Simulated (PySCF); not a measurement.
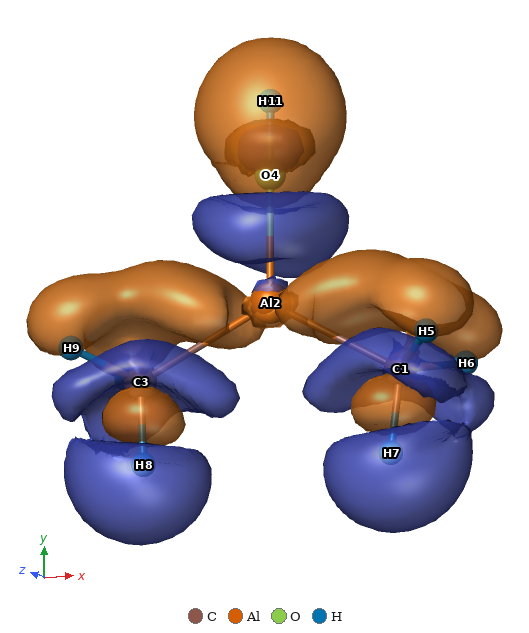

Figure. C₂H₇AlO, SMILES `C[Al](C)O`. Change of the electron density in a uniform field of 0.26 V/Å, surfaces at ±0.0015 e/Å³ (orange: gain, blue: loss).

PySCF calculation, HF/def2-SVPD, gas phase; geometry: GFN2-xTB. No frequency check shows the geometry to be a minimum.

Along which Cartesian direction does the field point?

Along −y: electrons gather on the +y side, against the field.

How large is the response?

The induced dipole is 0.63 D (along the field); α along this axis, from the fields in both directions, is 50 bohr³ (7.4 Å³).

Which atoms gain and lose the most charge?

Electrons gather most on H11 (Hirshfeld charge changes by −0.010 e) and leave H7 and H8 alike most (+0.011 e); 0.066 electrons are displaced in all.

Time and hardware: the PySCF run behind this (11 atoms in its input) took 3.5 s of wall time on one thread of Intel Xeon Platinum 8259CL (Skylake/Cascade Lake). The host was shared with other jobs.
